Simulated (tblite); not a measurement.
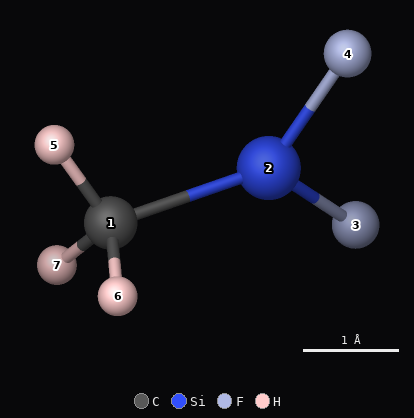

Figure 1. The input geometry (ball-and-stick view, seen at a tilt; atoms are numbered from 1 in the order of the input).

Frequency calculation, with input and output: CH$_{3}$F$_{2}$Si (charge +1)

- system: CH$_{3}$F$_{2}$Si, charge +1, SMILES C[Si](F)=[F+]
- method: GFN2-xTB harmonic vibrations, gas phase (tblite 0.8.0)

Input:
```
{"job": {"kind": "ir", "xc": "GFN2-xTB", "basis": "xTB"}, "charge": 1, "multiplicity": 1}
C      1.082994    -0.040725    -0.053914
Si    -0.686977     0.315375     0.325604
F     -1.605757     1.412231    -0.288221
F     -1.623846    -0.408528     1.336546
H      1.332842    -1.092263     0.141815
H      1.762122     0.566523     0.560297
H      1.322902     0.182993    -1.102180
```

The first line tells a small driver script what to run in tblite; the rest is the geometry in Å.

Run as:
```bash
OMP_NUM_THREADS=1 python <driver script> task.json out
```

What the program printed:
```
mode    cm-1     km/mol
  1      24.4      0.05
  2     136.6      6.27
  3     249.4     63.83
  4     260.7     42.63
  5     736.1      0.50
  6     822.9    102.44
  7     827.2     41.81
  8    1040.0    283.48
  9    1052.4    193.17
 10    1313.8     28.55
 11    1323.4     34.55
 12    1326.2    149.79
 13    2915.4     52.96
 14    2926.9     38.16
 15    2935.4     71.70
ZPE 107.011  H(298)-E 124.409  G(298)-E 30.141 kJ/mol  S 316.18 J/(mol K)
```

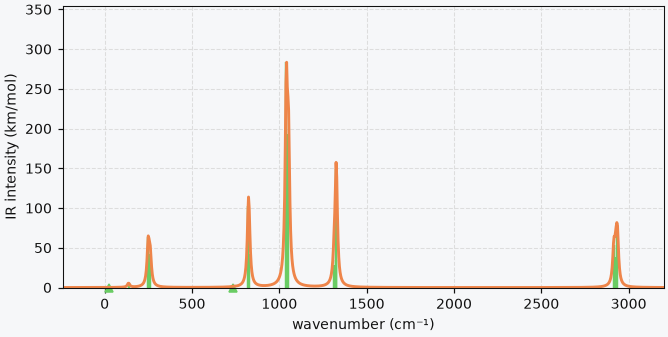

Figure 2. Harmonic infrared spectrum, unscaled: sticks (degenerate modes added up, dark ones marked on the axis) with a Lorentzian envelope of 16 cm⁻¹ full width, scaled to the tallest stick. 15 modes from 24 to 2935 cm⁻¹, none imaginary. The strongest line is at 1040 cm⁻¹ (283 km/mol). All modes, in cm⁻¹ (km/mol): 24 (0.1), 137 (6.3), 249 (64), 261 (43), 736 (0.5), 823 (102), 827 (42), 1040 (283), 1052 (193), 1314 (29), 1323 (35), 1326 (150), 2915 (53), 2927 (38), 2935 (72).

Results in brief:

| quantity | value |
| --- | --- |
| outcome | converged |
| total energy | −394.4130 eV |
| zero-point energy | 25.5760 kcal/mol |
| hardware | 1 CPU thread, shared host |
| peak memory | 0.36 GiB |

Run time: the GFN2-xTB harmonic vibrations run behind this (7 atoms in its input) took 0.2 s of wall time on one thread of Arm Neoverse N1. The machine was shared with other jobs.
